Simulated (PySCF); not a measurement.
Input

```
{"job": {"kind": "epr", "basis": "pcH-1"}, "charge": 1, "multiplicity": 2}
C      3.576079     0.929682    -0.193586
C      2.208243     0.546055    -0.150413
C      1.033691     0.224310    -0.102356
Si    -0.731957    -0.283158    -0.065530
C     -1.823864     1.331278    -0.180203
C     -1.186772    -0.772076     1.770306
C     -1.194690    -1.609208    -1.330280
H      3.709695     1.918726     0.245700
H      3.935425     0.929954    -1.223975
H      4.176910     0.213436     0.372962
H     -1.658637     1.743045    -1.168945
H     -2.868776     1.073576    -0.054269
H     -1.527687     2.051680     0.572615
H     -0.934364     0.029045     2.454137
H     -0.606544    -1.656391     2.006143
H     -2.245245    -0.994725     1.834139
H     -2.248568    -1.873050    -1.263584
H     -0.618366    -2.519875    -1.183224
H     -1.004378    -1.273054    -2.347097
```

Launched as:

```sh
OMP_NUM_THREADS=1 python probes_run.py task.json out
```

Geometry: GFN2-xTB.

These are results of UKS B3LYP, pcH-1 on C H Si, non-relativistic, mean-field spin-orbit, GIAO in PySCF 2.14.0, density-fitted response routines, not measurements.

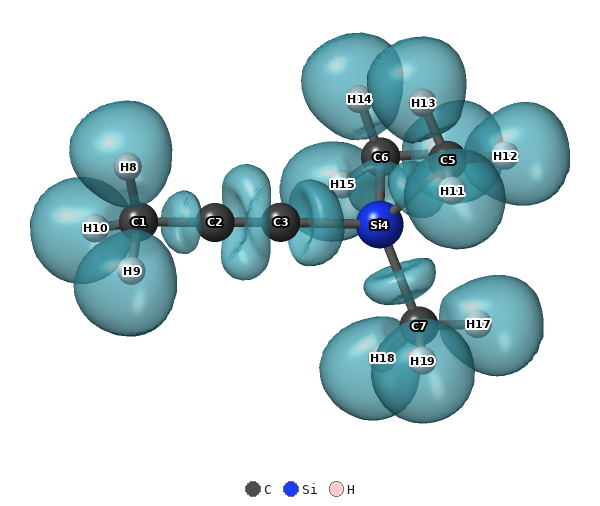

C6H12Si (SMILES C[C+]=[C][Si](C)(C)C) (charge +1, doublet). Isosurface of the electron localisation function at 0.8 (cyan), seen at a tilt. Core shells and regions of very low density are left out.

### Describe the localisation domains.

The ELF exceeds this value in two regions between bonded C–C atoms (shared pairs), four regions between bonded C–Si atoms (shared pairs) and twelve regions around hydrogen nuclei.

Values along some short contacts:
C–C (1.22 Å): the ELF peaks at about 0.90 between the atoms (a multiple bond). C–Si (1.84 Å): the ELF peaks at about 0.95 between the atoms (a shared electron pair).

Cost: the PySCF run behind this (19 atoms in its input) took 1.8 min of wall time on one thread of Arm Neoverse V1, with a peak memory of 0.98 GiB. The host was shared with other jobs, which can slow a run.
